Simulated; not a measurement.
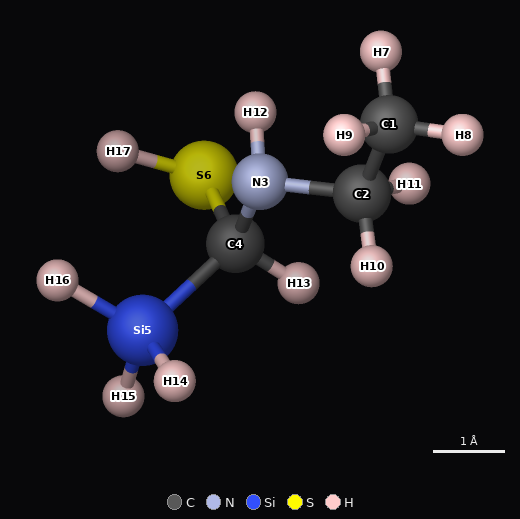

Fig. 1: The structure (ball-and-stick view, seen at a tilt; atoms are numbered from 1 in the order of the input).

## Run report: C₃H₁₁NSSi, phonon calculation

System: C₃H₁₁NSSi, SMILES CCNC([SiH3])S.
Method: RKS PBE0/STO-3G.

It belongs to a series of runs on one base structure; here: vibrations at the highest image of the band. Figures and captions count atoms from 1; the log counts them from 0 in places.

Input file
```yaml
crystal:
  periodic: [false, false, false]
  atoms:
    - { symbol: C, position_ang: [1.140906, -2.310703, -0.749398] }
    - { symbol: C, position_ang: [0.838483, -0.80107, -0.853249] }
    - { symbol: "N", position_ang: [0.067129, -0.345052, 0.358758] }
    - { symbol: C, position_ang: [-0.115666, 1.180718, 0.322032] }
    - { symbol: Si, position_ang: [-1.972661, 1.539082, 0.25685] }
    - { symbol: S, position_ang: [0.770068, 2.020804, 1.676115] }
    - { symbol: H, position_ang: [1.777715, -2.518256, 0.120516] }
    - { symbol: H, position_ang: [1.662411, -2.6586, -1.650317] }
    - { symbol: H, position_ang: [0.208859, -2.878529, -0.63971] }
    - { symbol: H, position_ang: [0.209676, -0.610788, -1.740183] }
    - { symbol: H, position_ang: [1.786276, -0.241235, -0.995608] }
    - { symbol: H, position_ang: [0.727472, -0.5135, 1.167748] }
    - { symbol: H, position_ang: [0.349519, 1.570183, -0.600218] }
    - { symbol: H, position_ang: [-2.570558, 0.836203, -0.852529] }
    - { symbol: H, position_ang: [-2.196829, 2.956142, 0.090803] }
    - { symbol: H, position_ang: [-2.583854, 1.112141, 1.491934] }
    - { symbol: H, position_ang: [-0.117844, 1.662059, 2.636853] }
basis:
  gaussian: { orbitals: STO-3G }
hamiltonian:
  xc: pbe0
phonons: {}
```

Hardware: 1 thread of Arm Neoverse V1, 24 GiB of memory available, shared host.

Run as:
```bash
dft run input.yaml --threads 1 --pin off --max-ram 2048MiB --backend cpu --events-out ev --progress --plain --runs-dir out
```

Log
```
Engine: dft, aarch64-unknown-linux-gnu
Functional definition: PBE0
  parameter a = 0.25
  parameter kappa = 0.804
  parameter beta = 0.06672455060314922
  exchange = (1 - a)*pbe_x(kappa = kappa, mu = beta*pi^2/3) + a*exact_x
  correlation = pbe_c(beta = beta)
706 factors; integrals over basis functions are off by at most 1.4e-5 eV
mean field evaluation 1: about -23210.8602 eV, gradient 1.8e1 eV
mean field evaluation 2: about -23211.2506 eV, gradient 1.5e1 eV
mean field evaluation 4: about -23211.8984 eV, gradient 5.2e-1 eV
mean field evaluation 8: about -23211.8527 eV, gradient 2.0e-2 eV
mean field -23211.85267870 eV, -853.0198523834 hartree, gradient 3.1e-5 eV, S^2 0.000000; 0 other end points of the search recorded, 0 dependent functions left out
the calculation of the forces begins
reference -23211.85270001 eV, -853.0198531665 hartree; 33, 33 occupied and 16, 16 virtual orbitals, 706 factors
these checks for a lower state are left out or cut short: stability, starts, cluster_reference, orbital_swaps, neighbouring_geometries, increment
706 factors; integrals over basis functions are off by at most 1.4e-5 eV
mean field evaluation 16: about -23211.8524 eV, gradient 6.6e-2 eV
mean field -23211.85245115 eV, -853.0198440212 hartree, gradient 2.1e-6 eV, S^2 0.000000; 0 other end points of the search recorded, 0 dependent functions left out
[... from here on the field's lines of each further geometry are left out, up to the last ...]
the calculation of the forces begins
reference -23211.85264781 eV, -853.0198512482 hartree; 33, 33 occupied and 16, 16 virtual orbitals, 706 factors
these checks for a lower state are left out or cut short: stability, starts, cluster_reference, orbital_swaps, neighbouring_geometries, increment
706 factors; integrals over basis functions are off by at most 1.4e-5 eV
mean field evaluation 608: about -23211.8526 eV, gradient 1.7e-5 eV
mean field -23211.85261734 eV, -853.0198501284 hartree, gradient 2.3e-6 eV, S^2 0.000000; 0 other end points of the search recorded, 0 dependent functions left out
the calculation of the forces begins
reference -23211.85263865 eV, -853.0198509115 hartree; 33, 33 occupied and 16, 16 virtual orbitals, 706 factors
WARN: phonons: modes at or below zero, which the zero-point energy, F, S and C_V leave out: 1, the lowest at -98.47 cm⁻¹. A minimum has none, and a first-order saddle one
Total energy: -23211.85270001 eV, -853.0198531665 hartree
Atom 0 at     1.140906    -2.310703    -0.749398 Å, force    -0.000194    -0.003887     0.003931 eV/Å
Atom 1 at     0.838483    -0.801070    -0.853249 Å, force    -0.003393     0.007289    -0.000441 eV/Å
Atom 2 at     0.067129    -0.345052     0.358758 Å, force     0.005431    -0.001351     0.000560 eV/Å
Atom 3 at    -0.115666     1.180718     0.322032 Å, force     0.004072    -0.001833    -0.008885 eV/Å
Atom 4 at    -1.972661     1.539082     0.256850 Å, force    -0.002465    -0.001289     0.005607 eV/Å
Atom 5 at     0.770068     2.020804     1.676115 Å, force    -0.003118    -0.001362     0.003169 eV/Å
Atom 6 at     1.777715    -2.518256     0.120516 Å, force     0.001019    -0.000583    -0.000372 eV/Å
Atom 7 at     1.662411    -2.658600    -1.650317 Å, force    -0.000644     0.000749    -0.000581 eV/Å
Atom 8 at     0.208859    -2.878529    -0.639710 Å, force    -0.000218    -0.000107     0.000630 eV/Å
Atom 9 at     0.209676    -0.610788    -1.740183 Å, force    -0.000225     0.000584    -0.000646 eV/Å
Atom 10 at     1.786276    -0.241235    -0.995608 Å, force     0.000713     0.000511    -0.000668 eV/Å
Atom 11 at     0.727472    -0.513500     1.167748 Å, force    -0.003257     0.000302    -0.000226 eV/Å
Atom 12 at     0.349519     1.570183    -0.600218 Å, force     0.001165    -0.000808    -0.001918 eV/Å
Atom 13 at    -2.570558     0.836203    -0.852529 Å, force     0.000882     0.000691    -0.000690 eV/Å
Atom 14 at    -2.196829     2.956142     0.090803 Å, force     0.000613    -0.000020    -0.000926 eV/Å
Atom 15 at    -2.583854     1.112141     1.491934 Å, force    -0.001853     0.000164    -0.000337 eV/Å
Atom 16 at    -0.117844     1.662059     2.636853 Å, force     0.001471     0.000950     0.001794 eV/Å
Dipole moment:     0.085353     0.020758    -0.039652 e Å
Vibrations: -98.47 82.19 139.26 184.51 195.27 221.79 258.32 310.16 370.89 415.36 647.75 714.83 809.84 826.50 885.86 952.80 1027.83 1060.82 1092.34 1115.83 1128.54 1132.74 1187.00 1228.01 1303.06 1355.07 1398.64 1427.46 1501.30 1582.47 1588.41 1686.37 1690.98 1707.42 2678.55 2733.15 2739.09 3008.65 3319.29 3363.15 3377.33 3453.23 3534.65 3544.84 3606.49 cm⁻¹, zero-point energy 4.127934 eV
```

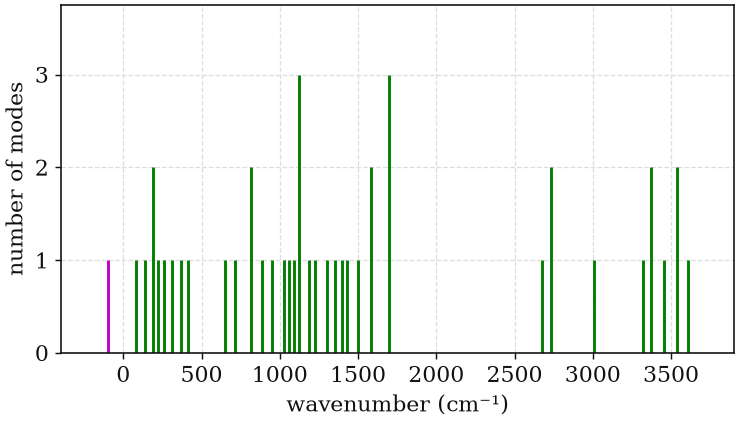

Fig. 2: Harmonic vibrational wavenumbers from the force constants; neighbouring modes closer than 17 cm⁻¹ are counted in one stick, and imaginary ones are drawn at negative wavenumbers. 45 modes from 98i to 3606 cm⁻¹, 1 imaginary beyond 8i (98i cm⁻¹): not a clean minimum; so soft a mode can be a shallow saddle, an incomplete relaxation or noise of the force constants.

Results in brief

```tsv
quantity	value
outcome	converged
total energy	−23211.8527 eV
mean-field energy	−23211.8527 eV
largest force (length of the vector)	0.010 eV/Å
wall time	5.4 min
peak memory	0.13 GiB
```
